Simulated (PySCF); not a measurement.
# Spin–spin coupling calculation, with input and output: C5H13NSi

- system: C5H13NSi
- method: LDA/6-311G** indirect spin-spin coupling, non-relativistic, gas phase (PySCF 2.14.0)

The geometry comes from this level: GFN2-xTB. It belongs to a series of runs on one base structure; here: LDA/6-311G**; guess vsap. Figures and captions count atoms from 1; the log counts them from 0 in places.

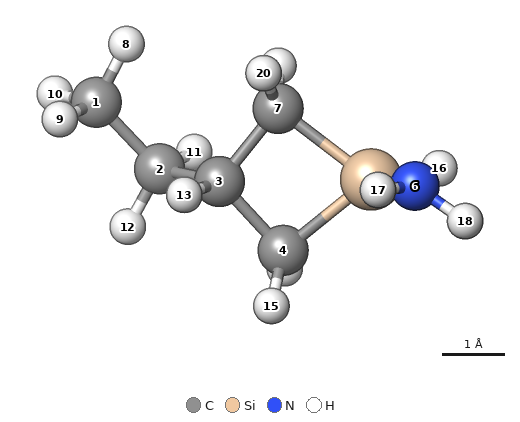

**Figure 1.** The structure (ball-and-stick view, seen at a tilt; atoms are numbered from 1 in the order of the input).

### Summary

```tsv
quantity	value
outcome	converged
total energy	−539.219765 hartree
HOMO	−5.62 eV
LUMO	−0.06 eV
dipole moment	1.36 D
hardware	1 CPU thread, shared host
wall time	36 s
peak memory	0.83 GiB
```

### Notes

Settings chosen away from the usual ones: LDA/6-311G**; guess vsap.

### Input file
```
{"job": {"kind": "j", "xc": "LDA", "basis": "6-311G**", "scf": {"guess": "vsap"}}, "charge": 0, "multiplicity": 1}
C      2.745363     0.255488     0.387119
C      1.682910    -0.448356    -0.450028
C      0.321313     0.224281    -0.336533
C     -0.776913    -0.433844    -1.205439
Si    -1.981203    -0.477519     0.285444
N     -3.244710     0.680085     0.469065
C     -0.338440     0.102487     1.056595
H      2.457044     0.269569     1.435770
H      2.871486     1.284240     0.054412
H      3.703831    -0.252582     0.300580
H      1.593350    -1.489241    -0.127265
H      1.994842    -0.451180    -1.498535
H      0.429110     1.278462    -0.606580
H     -0.465485    -1.413442    -1.564515
H     -1.047381     0.154225    -2.080840
H     -2.566363    -1.767392     0.642988
H     -3.036646     1.656261     0.331451
H     -4.161800     0.468674     0.112955
H      0.148821    -0.656848     1.664678
H     -0.334277     1.027311     1.628361
```

The first line tells a small driver script what to run in PySCF; the rest is the geometry in Å.

Launch command:
```bash
OMP_NUM_THREADS=1 python <driver script> task.json out
```

### The program's output
```
final grid: 148800 points
cycle   1  E = -523.3058360614  dE =  1.363e+01  |g| = 6.251e+00  |ddm| = 2.893e+01
cycle   2  E = -471.0327928698  dE =  5.227e+01  |g| = 1.269e+01  |ddm| = 3.018e+01
cycle   3  E = -531.4775827119  dE = -6.044e+01  |g| = 5.393e+00  |ddm| = 1.338e+01
cycle   4  E = -533.3544581043  dE = -1.877e+00  |g| = 4.093e+00  |ddm| = 1.211e+01
cycle   5  E = -539.0304670213  dE = -5.676e+00  |g| = 8.218e-01  |ddm| = 1.183e+01
cycle   6  E = -539.1293014950  dE = -9.883e-02  |g| = 6.154e-01  |ddm| = 1.179e+00
cycle   7  E = -539.2012984833  dE = -7.200e-02  |g| = 2.596e-01  |ddm| = 4.748e-01
cycle   8  E = -539.2169998907  dE = -1.570e-02  |g| = 1.009e-01  |ddm| = 2.481e-01
cycle   9  E = -539.2188650416  dE = -1.865e-03  |g| = 6.100e-02  |ddm| = 1.486e-01
cycle  10  E = -539.2197132859  dE = -8.482e-04  |g| = 1.416e-02  |ddm| = 7.027e-02
cycle  11  E = -539.2197612982  dE = -4.801e-05  |g| = 3.709e-03  |ddm| = 1.422e-02
cycle  12  E = -539.2197646711  dE = -3.373e-06  |g| = 9.060e-04  |ddm| = 4.147e-03
cycle  13  E = -539.2197648421  dE = -1.710e-07  |g| = 2.710e-04  |ddm| = 1.079e-03
cycle  14  E = -539.2197648510  dE = -8.852e-09  |g| = 2.044e-04  |ddm| = 4.052e-04
cycle  15  E = -539.2197648610  dE = -1.005e-08  |g| = 3.636e-05  |ddm| = 2.043e-04
cycle  16  E = -539.2197648613  dE = -2.922e-10  |g| = 1.440e-05  |ddm| = 4.153e-05
converged SCF energy = -539.2197648613

Indirect spin-spin couplings (Hz)
  i      j    bonds     total        FC       PSO       DSO        SD
  0 C    1 C    1     16.250    16.282    -0.217     0.186         -
  0 C    2 C    2      0.080     0.274    -0.227     0.033         -
  0 C    3 C    3      2.711     2.753     0.011    -0.053         -
  0 C    4 Si   4      0.717     0.751    -0.091     0.032     0.025
  0 C    6 C    3      0.066     0.090    -0.047     0.023         -
  0 C    7 H    1     90.496    88.468     1.312     0.716         -
  0 C    8 H    1     90.522    88.464     1.365     0.693         -
  0 C    9 H    1     89.984    87.935     1.397     0.653         -
  0 C   10 H    2     -1.026    -1.006     0.139    -0.159         -
  0 C   11 H    2     -1.329    -1.282     0.128    -0.175         -
  0 C   12 H    3      3.067     3.033    -0.057     0.092         -
  0 C   14 H    4     -0.270    -0.227     0.187    -0.230         -
  0 C   18 H    4      0.482     0.449    -0.119     0.152         -
  0 C   19 H    4     -0.157    -0.166    -0.024     0.033         -
  1 C    2 C    1     16.816    17.321    -0.767     0.262         -
  1 C    3 C    2      0.387     0.588    -0.234     0.033         -
  1 C    4 Si   3     -8.546    -8.622     0.041     0.025     0.010
  1 C    5 N    4     -0.398    -0.411    -0.011     0.024     0.000
  1 C    6 C    2     -0.053     0.125    -0.210     0.033         -
  1 C    7 H    2     -2.183    -2.218     0.159    -0.124         -
  1 C    8 H    2     -1.800    -1.818     0.160    -0.141         -
  1 C    9 H    2     -0.992    -0.986     0.161    -0.168         -
  1 C   10 H    1     92.613    90.689     0.933     0.992         -
  1 C   11 H    1     91.277    89.356     0.974     0.947         -
  1 C   12 H    2     -0.046    -0.029    -0.010    -0.007         -
  1 C   13 H    3      7.130     7.050    -0.174     0.254         -
  1 C   14 H    3      0.995     1.065     0.106    -0.176         -
  1 C   15 H    4      0.982     1.064     0.084    -0.166         -
  1 C   18 H    3      6.497     6.440    -0.187     0.244         -
  1 C   19 H    3      1.401     1.480     0.118    -0.196         -
  2 C    3 C    1     12.250    11.485     0.501     0.264         -
  2 C    4 Si   2      4.984     4.573     0.326    -0.043     0.127
  2 C    5 N    3     -0.119    -0.157     0.017     0.016     0.006
  2 C    6 C    1     12.234    11.461     0.502     0.271         -
  2 C    7 H    3      1.999     2.010    -0.136     0.125         -
  2 C    8 H    3      2.359     2.336    -0.100     0.123         -
  2 C    9 H    3      9.322     9.409     0.264    -0.351         -
  2 C   10 H    2     -1.706    -1.743    -0.013     0.051         -
  2 C   11 H    2     -1.154    -1.117    -0.065     0.028         -
  2 C   12 H    1     95.660    93.794     0.632     1.234         -
  2 C   13 H    2     -1.689    -1.991     0.284     0.017         -
  2 C   14 H    2     -1.084    -1.222     0.160    -0.021         -
  2 C   15 H    3      2.039     2.293     0.101    -0.355         -
  2 C   17 H    4     -0.316    -0.194     0.224    -0.346         -
  2 C   18 H    2     -1.851    -2.175     0.291     0.032         -
  2 C   19 H    2     -1.198    -1.327     0.141    -0.012         -
  3 C    4 Si   1    -12.494   -11.537     0.138    -0.112    -0.982
  3 C    5 N    2      0.786     0.926    -0.058     0.019    -0.102
  3 C    6 C    2      5.730     5.974    -0.295     0.051         -
  3 C    7 H    4     -0.350    -0.302     0.164    -0.212         -
  3 C    8 H    4     -0.262    -0.251     0.163    -0.173         -
  3 C    9 H    4      0.342     0.360     0.230    -0.248         -
  3 C   10 H    3      1.920     1.884    -0.069     0.106         -
  3 C   11 H    3      1.985     1.963    -0.099     0.120         -
  3 C   12 H    2     -0.334    -0.446     0.113    -0.002         -
  3 C   13 H    1     92.202    89.861     1.349     0.992         -
  3 C   14 H    1     94.712    92.417     1.346     0.949         -
  3 C   15 H    2      5.430     5.644     0.035    -0.249         -
  3 C   16 H    3     -0.612    -0.586     0.054    -0.079         -
  3 C   17 H    3     -0.645    -0.541     0.157    -0.261         -
  3 C   18 H    3      0.475     0.632     0.045    -0.202         -
  3 C   19 H    3      5.015     5.198     0.168    -0.351         -
  4 Si   5 N    1     -1.360     1.456    -3.113     0.036     0.262
  4 Si   6 C    1    -18.276   -17.221     0.217    -0.115    -1.157
  4 Si   7 H    5     -0.241    -0.236    -0.043     0.075    -0.037
  4 Si   8 H    5     -0.175    -0.224    -0.106     0.136     0.019
  4 Si   9 H    5      0.298     0.271    -0.148     0.165     0.010
  4 Si  10 H    4      0.582     0.476     0.055     0.007     0.045
  4 Si  11 H    4      0.821     0.771    -0.138     0.179     0.010
  4 Si  12 H    3     -1.316    -1.710     0.180     0.118     0.097
  4 Si  13 H    2      1.058     1.373    -0.224     0.064    -0.155
  4 Si  14 H    2      3.425     3.907    -0.340     0.105    -0.247
  4 Si  15 H    1   -165.959  -166.489     1.006    -0.368    -0.109
  4 Si  16 H    2     -1.543    -2.639     0.814     0.311    -0.029
  4 Si  17 H    2     -1.938    -3.006     0.799     0.330    -0.062
  4 Si  18 H    2      2.616     3.028    -0.242     0.049    -0.219
  4 Si  19 H    2      3.485     3.917    -0.317     0.102    -0.217
  5 N    6 C    2     -2.727    -2.712    -0.013     0.007    -0.010
  5 N   13 H    3     -0.558    -0.653    -0.059     0.163    -0.009
  5 N   14 H    3     -0.709    -0.713     0.010     0.022    -0.029
  5 N   15 H    2     -7.491    -7.680     0.083     0.092     0.014
  5 N   16 H    1    -58.389   -54.616    -2.979    -0.324    -0.471
  5 N   17 H    1    -58.098   -54.320    -2.994    -0.313    -0.470
  5 N   18 H    3     -1.957    -2.026    -0.066     0.139    -0.005
  5 N   19 H    3     -0.696    -0.686     0.002    -0.025     0.012
  6 C   10 H    3      3.616     3.533    -0.061     0.144         -
  6 C   11 H    3      6.411     6.491     0.291    -0.372         -
  6 C   12 H    2      0.465     0.335     0.116     0.015         -
  6 C   13 H    3      0.237     0.389     0.056    -0.208         -
  6 C   14 H    3      5.524     5.707     0.166    -0.349         -
  6 C   15 H    2      0.868     1.065     0.096    -0.293         -
  6 C   16 H    3     -0.132    -0.125    -0.043     0.036         -
  6 C   17 H    3      4.074     4.261     0.300    -0.487         -
  6 C   18 H    1     91.291    88.926     1.327     1.038         -
  6 C   19 H    1     95.831    93.561     1.278     0.992         -
  7 H    8 H    2     -6.950    -6.830     2.293    -2.412         -
  7 H    9 H    2     -7.482    -7.328     2.395    -2.549         -
  7 H   10 H    3      2.521     2.575     0.285    -0.339         -
  7 H   11 H    3      9.694    10.129     2.313    -2.748         -
  7 H   15 H    6     -0.199    -0.015     0.309    -0.493         -
  7 H   17 H    7     -0.195     0.002     0.590    -0.787         -
  7 H   18 H    5      0.247    -0.174    -1.747     2.169         -
  7 H   19 H    5      0.476     0.258    -0.967     1.184         -
  8 H    9 H    2     -7.452    -7.289     2.436    -2.599         -
  8 H   10 H    3      9.195     9.620     2.307    -2.733         -
  8 H   11 H    3      2.643     2.720     0.309    -0.386         -
  8 H   15 H    6     -0.261     0.004     0.643    -0.908         -
  8 H   17 H    7     -0.173    -0.002     0.565    -0.736         -
  9 H   10 H    3      2.180     2.257     0.263    -0.340         -
  9 H   11 H    3      2.226     2.328     0.340    -0.442         -
  9 H   12 H    4     -0.280    -0.084     1.193    -1.389         -
  9 H   14 H    5     -0.182    -0.052     0.864    -0.993         -
  9 H   17 H    7     -0.197    -0.011     0.654    -0.840         -
 10 H   11 H    2     -6.990    -6.973     1.851    -1.867         -
 10 H   12 H    3      6.866     7.257     2.184    -2.574         -
 10 H   14 H    4     -0.316    -0.142     1.086    -1.259         -
 10 H   16 H    6     -0.226     0.014     0.635    -0.875         -
 10 H   17 H    6     -0.252     0.045     0.681    -0.978         -
 10 H   19 H    4     -0.316    -0.149     1.044    -1.211         -
 11 H   12 H    3      1.941     1.925     0.174    -0.158         -
 11 H   15 H    5     -0.376    -0.111     0.636    -0.901         -
 11 H   16 H    6     -0.154    -0.011     0.490    -0.633         -
 11 H   17 H    6     -0.157     0.074     0.694    -0.925         -
 12 H   13 H    3      4.964     5.225     1.830    -2.092         -
 12 H   14 H    3      7.692     7.450    -0.471     0.714         -
 12 H   15 H    4     -0.615     0.173     1.168    -1.956         -
 12 H   16 H    5      0.155     0.029    -0.673     0.800         -
 12 H   17 H    5     -0.206     0.081     0.792    -1.079         -
 12 H   18 H    3      4.868     5.121     1.831    -2.084         -
 12 H   19 H    3      7.491     7.246    -0.505     0.750         -
 13 H   14 H    2    -10.071   -10.327     2.074    -1.818         -
 13 H   15 H    3      1.201     1.278    -0.065    -0.012         -
 13 H   16 H    4     -0.613    -0.161     1.050    -1.502         -
 13 H   17 H    4     -0.589    -0.168     0.789    -1.209         -
 13 H   18 H    4      0.929     1.037     0.359    -0.467         -
 13 H   19 H    4     -1.883    -1.465     1.601    -2.019         -
 14 H   15 H    3      0.465     1.159     1.023    -1.716         -
 14 H   18 H    4     -1.892    -1.474     1.595    -2.013         -
 14 H   19 H    4      2.326     2.602     1.070    -1.346         -
 15 H   16 H    3      7.770     8.842     1.971    -3.042         -
 15 H   17 H    3      0.602     0.802     0.133    -0.334         -
 15 H   18 H    3      2.341     2.476    -0.050    -0.084         -
 15 H   19 H    3      0.577     1.342     1.063    -1.827         -
 16 H   17 H    2     -5.100    -5.725     5.274    -4.649         -
 16 H   18 H    4     -0.433    -0.062     0.953    -1.324         -
 17 H   18 H    4      0.301     0.846     1.247    -1.792         -
 17 H   19 H    4     -0.506    -0.145     1.228    -1.589         -
 18 H   19 H    2     -9.737   -10.002     1.991    -1.726         -
```

Hardware used: one thread of Arm Neoverse V2. The machine was shared with other jobs.
